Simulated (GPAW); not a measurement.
## SnSe2 (1T monolayer): G0W0 on several meshes in GPAW

How does the mesh move the gap of SnSe2 (1T monolayer)?

Calculated with GPAW 26.7.0; LDA and many-body steps on it, plane waves.

**1. Set-up**

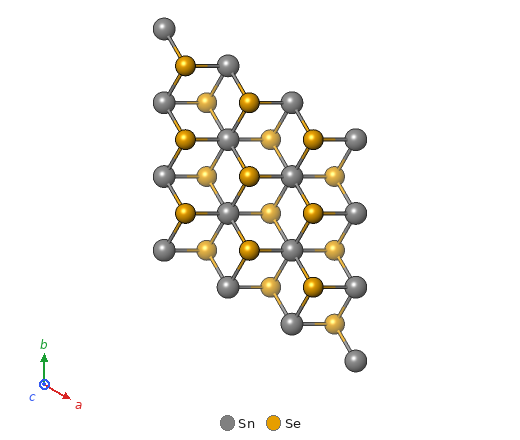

The cell as given, from above (tin grey, selenium orange). 3×3×1 cells are drawn. Some periodic images of atoms are drawn too.

The cell holds 3 atoms: 1 Sn and 2 Se. Cell: a = 3.767 Å, b = 3.767 Å, c = 14.100 Å, α = 90.0°, β = 90.0°, γ = 120.0°. Vacuum lies along c.

Structure file:

```
Sn Se
1.0
     3.76664    0.00000    0.00000
    -1.88332    3.26201    0.00000
     0.00000    0.00000   14.10000
Sn Se
1 2
Direct
  0.00000 0.00000 0.50000
  0.33333 0.66667 0.61188
  0.66667 0.33333 0.38812
```

The structure was relaxed with LDA. The runs that relaxed it are not among those shown.

**2. Empty states on the mesh, 9×9×1 mesh, 291 bands**

This step: GPAW 26.7.0; DFT, LDA, plane waves, PAW.

The sums over transitions need many empty states on a uniform mesh; this step solves for them.

run.py

```python
import json
import numpy as np
from gpaw.mpi import world
from gpaw import GPAW

calc = GPAW('gs.gpw').fixed_density(kpts={'size': (9, 9, 1), 'gamma': True},
    parallel={'domain': 1, 'band': 1},
    txt='nscf.txt')
calc.diagonalize_full_hamiltonian(nbands=291)
calc.write('full.gpw', mode='all')
res = {}
kpts = calc.get_ibz_k_points()
res['kpts'] = kpts
res['eigenvalues'] = [calc.get_eigenvalues(kpt=k) for k in range(len(kpts))]
res['n_electrons'] = calc.get_number_of_electrons()

if world.rank == 0:
    with open('result.json', 'w') as f:
        json.dump(res, f, default=lambda x: x.tolist())
```

On the command line:

```sh
> mpirun -n 4 gpaw python run.py
```

Numbers of over 12 decimals in the logs are rounded to 6 here.

Output:

```text
Diagonalizing LCAO Hamiltonian
Converting LCAO to pw mode
convergence criteria:
- Maximum integral of absolute [eigenst]ate change: 4e-08 eV^2 / valence electron
maximum number of iterations: 100

SCF iterations
|iter     |     time |      energy | eigst |  dens |
|iter:   1|  |             | +0.57 |       |
|iter:   2|  |             | -0.85 |       |
|iter:   3|  |             | -1.82 |       |
[...]
|iter:   8|  |             | -6.02 |       |
|iter:   9|  |             | -6.76 |       |
|iter:  10|  |             | -7.51c|       |
SCF steps: 10
  __  _  _
 | _ |_)|_||  |
 |__||  | ||/\| - 26.7.0

Input parameters:
  mode=PW(ecut=450.000000),
  convergence={'density': 1e-06, 'bands': -3},
  gpts=array([20, 20, 70]),
  kpts=MonkhorstPack(size=(9, 9, 1), gamma=True),
  maxiter=100,
  nbands=20,
  occupations=Occupations(name='fermi-dirac', width=0.001, fixmagmom=False),
  parallel={'domain': 1, 'band': 1},
  xc=XC(name='LDA')
Matrix size: 3805x3805
# Writing to full.gpw (mode='all')
  [... matrices ...]

timing:  # [seconds]
  Total: 142.443  # ━━━━━━━━━━━━━━━━━━━━━━━━━━━━━━━━━━━━━━━━━━━━━━━━━━━━━━━━━
```

The job ended after 2.5 min (4 MPI ranks of Arm Neoverse V1, shared host; peak memory 5.2 GiB).

Numbers from this step:

- gap: 0.7488 eV
- k of the valence top: 0.1111, 0, 0
- k of the conduction bottom: 0.4444, 0, 0
- least direct gap: 1.114 eV
- k points computed: 12
- lowest point of the top converged band, above the valence top: 77.1870 eV

On this mesh the gap is 0.749 eV.

**3. 9×9×1**

G0W0 replaces the xc potential by the self-energy, built once from these orbitals. Only a window of levels is corrected, while the sums run over the empty bands that the input names.

This step: G0W0 on LDA, plane waves, PAW.

run.py

```python
import json
import numpy as np
from gpaw.mpi import world
from gpaw.response.g0w0 import G0W0

gw = G0W0('full.gpw',
    filename='gw',
    kpts=[0, 1, 9],
    bands=(11, 15),
    ecut=48,
    nbands=130,
    truncation='2D',
    integrate_gamma='sphere',
    q0_correction=True,
    frequencies={'type': 'nonlinear', 'domega0': 0.15, 'omega2': 15.0},
    eta=0.1,
    nblocksmax=True)
gw.calculate()
res = {mode: {k: v for k, v in r.items() if k != 'sigma_eskwn'}
       for mode, r in gw.all_results.items()}

if world.rank == 0:
    with open('result.json', 'w') as f:
        json.dump(res, f, default=lambda x: x.tolist())
```

On the command line:

```sh
> mpirun -n 4 gpaw python run.py
```

Output:

```text
Using integrator: PointIntegrator
NonLinearFrequencyDescriptor(from 0.000 to 68.588 eV, 159 points)
Nonperiodic BCs:  [False False  True]
Using integrator: PointIntegrator
NonLinearFrequencyDescriptor(from 0.000 to 68.588 eV, 159 points)
Nonperiodic BCs:  [False False  True]
Applying analytical 2D correction to W:
    Evaluating Gamma point contribution to W on a 17x17x1 grid
  ___  _ _ _
 |   || | | |
 | | || | | |
 |__ ||_____|
 |___|

BZ k-points: Symmetries present (total): 12

  [... matrices ...]
81 k-points: 9 x 9 x 1 Monkhorst-Pack grid
12 k-points in the irreducible part of the Brillouin zone
       k-points in crystal coordinates                weights
   0:     0.00000000    0.00000000    0.00000000          1/81
   1:     0.11111111    0.00000000    0.00000000          6/81
   2:     0.22222222   -0.11111111    0.00000000          6/81
   3:     0.22222222    0.00000000    0.00000000          6/81
   4:     0.33333333   -0.11111111    0.00000000         12/81
   5:     0.33333333    0.00000000    0.00000000          6/81
   6:     0.33333333    0.33333333    0.00000000          2/81
   7:     0.44444444   -0.22222222    0.00000000          6/81
   8:     0.44444444   -0.11111111    0.00000000         12/81
   9:     0.44444444    0.00000000    0.00000000          6/81
          ...
  11:     0.44444444    0.44444444    0.00000000          6/81

Distributing spins, k-points and bands (1 x 3 x 4) over 1 process
Number of blocks: 4

Quasi particle states:
k-points (IBZ indices): [0, 1, 9]
Band range: (11, 15)
  [... matrices ...]
Computational parameters:
Plane wave cut-off: 48 eV
Number of bands: 130
Coulomb cutoff: 2D
Broadening: 0.1 eV

fxc modes: GW
Kernel: RPA
Using full-frequency real axis integration
Summing all q:

Calculating screened Coulomb potential
2D Coulomb truncation
NonLinearFrequencyDescriptor(from 0.000 to 68.588 eV, 159 points)
Removing empty qpoint cache files...

Calculating chi0 body with:
    Ground state adapter containing:
    Number of spins: 1
    Number of kpoints: 81
    Number of irreducible kpoints: 12
    Number of completely occupied states: 13
    Number of partially occupied states: 13
    Occupied states memory: 5.55419921875 M / cpu

    Linear response parametrization:
    q_c: [0.0, 0.0, 0.0]
    Number of frequency points: 159
    Planewave cutoff: 48.0
    Number of bands: 130
    Number of planewaves: 123
    Broadening (eta): 0.1
    comm.size: 4
    kncomm.size: 1
    blockcomm.size: 4

    Memory estimate of potentially large arrays:
        chi0_wGG: 9.176296 M / cpu
Integrating chi0 body.

Symmetries of q_c:
    Direct symmetries (Uq -> q): 12
    Indirect symmetries (TUq -> q): 0
In total 12 allowed symmetries.

  [... matrices ...]
12 groups of equivalent kpoints. 85.185185% reduction.

Integral kind: spectral function
Integrating chi0 head and wings.

Symmetries of q_c:
    Direct symmetries (Uq -> q): 12
    Indirect symmetries (TUq -> q): 0
In total 12 allowed symmetries.

  [... matrices ...]
12 groups of equivalent kpoints. 85.185185% reduction.

Integral kind: spectral function wings

Calculating chi0 body with:
    Ground state adapter containing:
    Number of spins: 1
    Number of kpoints: 81
    Number of irreducible kpoints: 12
    Number of completely occupied states: 13
    Number of partially occupied states: 13
[... the further q-points ...]

Results:
f:      Occupation numbers
eps:     KS-eigenvalues [eV]
vxc:     KS vxc [eV]
exx:     Exact exchange [eV]
sigma:   Self-energies [eV]
dsigma:  Self-energy derivatives
Z:       Renormalization factors
qp:      QP-energies [eV]

k-point 0 (0): (0.000, 0.000, 0.000)                GW
band       f     eps     vxc     exx   sigma  dsigma       Z      qp
                                                                   GW
  11   1.000  -1.316 -16.032 -17.636   1.547  -0.360   0.735  -1.358
  12   1.000  -1.316 -16.032 -17.636   1.547  -0.360   0.735  -1.358
  13   0.000   0.367 -14.975 -11.302  -2.068  -0.305   0.766   1.597
  14   0.000   1.775 -13.005  -8.515  -3.017  -0.286   0.778   2.920

k-point 1 (1): (0.111, 0.000, 0.000)                GW
band       f     eps     vxc     exx   sigma  dsigma       Z      qp
                                                                   GW
  11   1.000  -1.992 -15.134 -16.900   1.641  -0.381   0.724  -2.083
  12   1.000  -1.242 -16.023 -17.641   1.564  -0.359   0.736  -1.282
[...]
k-point 2 (9): (0.444, 0.000, 0.000)                GW
band       f     eps     vxc     exx   sigma  dsigma       Z      qp
                                                                   GW
[...]
12   1.000  -1.607 -15.643 -17.508   1.713  -0.376   0.727  -1.718
  13   0.000  -0.493 -14.265 -10.751  -2.009  -0.320   0.757   0.647
  14   0.000   2.755 -12.456  -7.894  -3.146  -0.300   0.769   3.844
```

The job ended after 2.5 min (4 MPI ranks; peak memory 2.1 GiB; 10 min of CPU time).

Numbers from this step:

| Property | Result |
| --- | --- |
| G0W0 gap on the points computed | 1.929 eV |
| least direct G0W0 gap on the computed points | 2.365 eV |
| Z at the valence top | 0.7360 |
| Z at the conduction bottom | 0.7574 |
| starting gap on the mesh | 0.7488 eV |
| k of the valence top | 0.1111, 0, 0 |
| k of the conduction bottom | 0.4444, 0, 0 |

The gap on the mesh goes from 0.75 eV to 1.93 eV, a correction of +1.18 eV.

**4. Empty states on the mesh, 6×6×1 mesh, 140 bands**

This step: DFT, LDA, plane waves, PAW.

run.py

```python
import json
import numpy as np
from gpaw.mpi import world
from gpaw import GPAW

calc = GPAW('gs.gpw').fixed_density(kpts={'size': (6, 6, 1), 'gamma': True},
    nbands=163,
    convergence={'bands': 140},
    txt='nscf.txt')
calc.write('full.gpw', mode='all')
res = {}
kpts = calc.get_ibz_k_points()
res['kpts'] = kpts
res['eigenvalues'] = [calc.get_eigenvalues(kpt=k) for k in range(len(kpts))]
res['n_electrons'] = calc.get_number_of_electrons()

if world.rank == 0:
    with open('result.json', 'w') as f:
        json.dump(res, f, default=lambda x: x.tolist())
```

On the command line:

```sh
> mpirun -n 4 gpaw python run.py
```

Output:

```text
Diagonalizing LCAO Hamiltonian
Converting LCAO to pw mode
convergence criteria:
- Maximum integral of absolute [eigenst]ate change: 4e-08 eV^2 / valence electron
maximum number of iterations: 100

SCF iterations
|iter     |     time |      energy | eigst |  dens |
|iter:   1|  |             | +4.13 |       |
|iter:   2|  |             | +2.92 |       |
|iter:   3|  |             | +1.83 |       |
[...]
|iter:  13|  |             | -6.71 |       |
|iter:  14|  |             | -7.26 |       |
|iter:  15|  |             | -7.64c|       |
SCF steps: 15
  __  _  _
 | _ |_)|_||  |
 |__||  | ||/\| - 26.7.0

Input parameters:
  mode=PW(ecut=450.000000),
  convergence={'bands': 140},
  gpts=array([20, 20, 70]),
  kpts=MonkhorstPack(size=(6, 6, 1), gamma=True),
  maxiter=100,
  nbands=163,
  occupations=Occupations(name='fermi-dirac', width=0.001, fixmagmom=False),
  parallel={},
  xc=XC(name='LDA')
# Writing to full.gpw (mode='all')
  [... matrices ...]

timing:  # [seconds]
  Total: 0.044  # ━━━━━━━━━━━━━━━━━━━━━━━━━━━━━━━━━━━━━━━━━━━━━━━━━━━━━━━━━━━
```

Wall time 36 s (4 MPI ranks); peak memory 0.93 GiB; 2.4 min of CPU time.

Numbers from this step:

| Property | Result |
| --- | --- |
| gap | 0.7078 eV |
| k of the valence top | 0.1667, 0, 0 |
| k of the conduction bottom | 0.5, 0.5, 0 |
| least direct gap | 1.070 eV |
| k points computed | 7 |
| lowest point of the top converged band, above the valence top | 45.34 eV |

On this mesh the gap is 0.708 eV.

**5. 6×6×1**

This step: G0W0 on LDA, plane waves, PAW.

run.py

```python
import json
import numpy as np
from gpaw.mpi import world
from gpaw.response.g0w0 import G0W0

gw = G0W0('full.gpw',
    filename='gw',
    kpts=[0, 1, 6],
    bands=(11, 15),
    ecut=48,
    nbands=130,
    truncation='2D',
    integrate_gamma='sphere',
    q0_correction=True,
    frequencies={'type': 'nonlinear', 'domega0': 0.15, 'omega2': 15.0},
    eta=0.1,
    nblocksmax=True)
gw.calculate()
res = {mode: {k: v for k, v in r.items() if k != 'sigma_eskwn'}
       for mode, r in gw.all_results.items()}

if world.rank == 0:
    with open('result.json', 'w') as f:
        json.dump(res, f, default=lambda x: x.tolist())
```

On the command line:

```sh
> mpirun -n 4 gpaw python run.py
```

Output:

```text
Using integrator: PointIntegrator
NonLinearFrequencyDescriptor(from 0.000 to 68.588 eV, 159 points)
Nonperiodic BCs:  [False False  True]
Using integrator: PointIntegrator
NonLinearFrequencyDescriptor(from 0.000 to 68.588 eV, 159 points)
Nonperiodic BCs:  [False False  True]
Applying analytical 2D correction to W:
    Evaluating Gamma point contribution to W on a 23x23x1 grid
  ___  _ _ _
 |   || | | |
 | | || | | |
 |__ ||_____|
 |___|

BZ k-points: Symmetries present (total): 12

  [... matrices ...]
36 k-points: 6 x 6 x 1 Monkhorst-Pack grid + [1/12,1/12,0.000000]
7 k-points in the irreducible part of the Brillouin zone
       k-points in crystal coordinates                weights
   0:     0.00000000    0.00000000    0.00000000          1/36
   1:     0.16666667    0.00000000    0.00000000          6/36
   2:     0.33333333   -0.16666667    0.00000000          6/36
   3:     0.33333333    0.00000000    0.00000000          6/36
   4:     0.33333333    0.33333333    0.00000000          2/36
   5:     0.50000000    0.33333333    0.00000000         12/36
   6:     0.50000000    0.50000000    0.00000000          3/36

Distributing spins, k-points and bands (1 x 3 x 4) over 1 process
Number of blocks: 4

Quasi particle states:
k-points (IBZ indices): [0, 1, 6]
Band range: (11, 15)
  [... matrices ...]
Computational parameters:
Plane wave cut-off: 48 eV
Number of bands: 130
Coulomb cutoff: 2D
Broadening: 0.1 eV

fxc modes: GW
Kernel: RPA
Using full-frequency real axis integration
Summing all q:

Calculating screened Coulomb potential
2D Coulomb truncation
NonLinearFrequencyDescriptor(from 0.000 to 68.588 eV, 159 points)
Removing empty qpoint cache files...

Calculating chi0 body with:
    Ground state adapter containing:
    Number of spins: 1
    Number of kpoints: 36
[...]
comm.size: 4
    kncomm.size: 1
    blockcomm.size: 4

    Memory estimate of potentially large arrays:
        chi0_wGG: 9.176296 M / cpu
Integrating chi0 body.

Symmetries of q_c:
    Direct symmetries (Uq -> q): 12
    Indirect symmetries (TUq -> q): 0
In total 12 allowed symmetries.

  [... matrices ...]
7 groups of equivalent kpoints. 80.555556% reduction.

Integral kind: spectral function
Integrating chi0 head and wings.

Symmetries of q_c:
    Direct symmetries (Uq -> q): 12
    Indirect symmetries (TUq -> q): 0
In total 12 allowed symmetries.

  [... matrices ...]
7 groups of equivalent kpoints. 80.555556% reduction.

Integral kind: spectral function wings

Calculating chi0 body with:
    Ground state adapter containing:
    Number of spins: 1
    Number of kpoints: 36
    Number of irreducible kpoints: 7
    Number of completely occupied states: 13
    Number of partially occupied states: 13
[... the further q-points ...]

Results:
f:      Occupation numbers
eps:     KS-eigenvalues [eV]
vxc:     KS vxc [eV]
exx:     Exact exchange [eV]
sigma:   Self-energies [eV]
dsigma:  Self-energy derivatives
Z:       Renormalization factors
qp:      QP-energies [eV]

k-point 0 (0): (0.000, 0.000, 0.000)                GW
band       f     eps     vxc     exx   sigma  dsigma       Z      qp
                                                                   GW
  11   1.000  -1.316 -16.032 -17.690   1.592  -0.359   0.736  -1.365
  12   1.000  -1.316 -16.032 -17.690   1.592  -0.359   0.736  -1.365
  13   0.000   0.367 -14.975 -11.224  -2.137  -0.311   0.763   1.599
[...]
k-point 1 (1): (0.167, 0.000, 0.000)                GW
band       f     eps     vxc     exx   sigma  dsigma       Z      qp
                                                                   GW
[...]
k-point 2 (6): (0.500, 0.500, 0.000)                GW
band       f     eps     vxc     exx   sigma  dsigma       Z      qp
                                                                   GW
[...]
13   0.000  -0.553 -14.262 -10.766  -1.995  -0.327   0.754   0.577
  14   0.000   2.732 -12.427  -7.847  -3.166  -0.298   0.771   3.822
```

It took 48 s on 4 MPI ranks; peak memory 1.5 GiB.

This step gave:

| Quantity | Value |
| --- | --- |
| G0W0 gap on the points computed | 1.894 eV |
| least direct G0W0 gap on the computed points | 2.319 eV |
| Z at the valence top | 0.7306 |
| Z at the conduction bottom | 0.7535 |
| starting gap on the mesh | 0.7078 eV |
| k of the valence top | 0.1667, 0, 0 |
| k of the conduction bottom | 0.5, 0.5, 0 |

Against G0W0 in GPAW (9×9×1 mesh, 130 bands, screening to 48 eV, full frequency, Hilbert transform), the gap moves by −0.036 eV.

**6. Side by side**

Times are wall times on 4 MPI ranks of Arm Neoverse V1, shared host, good to a factor of about two.

| run | mesh | bands | screening cutoff (eV) | DFT gap (eV) | gap on the mesh (eV) | direct (eV) | time |
| --- | --- | --- | --- | --- | --- | --- | --- |
| 9×9×1 | 9×9×1 | 130 | 48 | 0.749 | 1.929 | 2.365 | 2.5 min |
| 6×6×1 | 6×6×1 | 130 | 48 | 0.708 | 1.894 | 2.319 | 48 s |

**7. Summary of results**

| Item | Value |
| --- | --- |
| 9×9×1 | 1.929 eV |
| 6×6×1 | 1.894 eV |
| known limits | not at the basis limit; no spin-orbit coupling |

What this shows: 6×6×1: −0.036 eV against 9×9×1, −0.041 eV of it in the start. Bands and cutoff are finite, so the gap is not at the basis limit. The miss can reach some tenths of an eV and take either sign; the mesh is an error of its own. These stock PAW sets were not made for GW; the filled d or f shell of Se lies in the frozen core, which bears on start and correction. In the G0W0 runs levels were corrected at 3 k points alone, so a gap called «on the mesh» is the least over those, and an edge elsewhere would be missed. The many-body steps are scalar-relativistic: spin-orbit coupling is not in them.

[Paths, hosts, dates, memory and timing lines, banners, echoed tables and standing remarks are left out of the program output.]

[Logs are printed without paths, hosts, clocks, repeated set-up lines and the standing remarks that a program may print on its own settings, such as how far it seeks lower states.]

[Runs of the session that timed out or met a known fault of the program may be left out.]

[Hosts, paths, dates, database ids (printed as entryN), source tags and the programs' standing remarks are cut or masked in the printed files.]
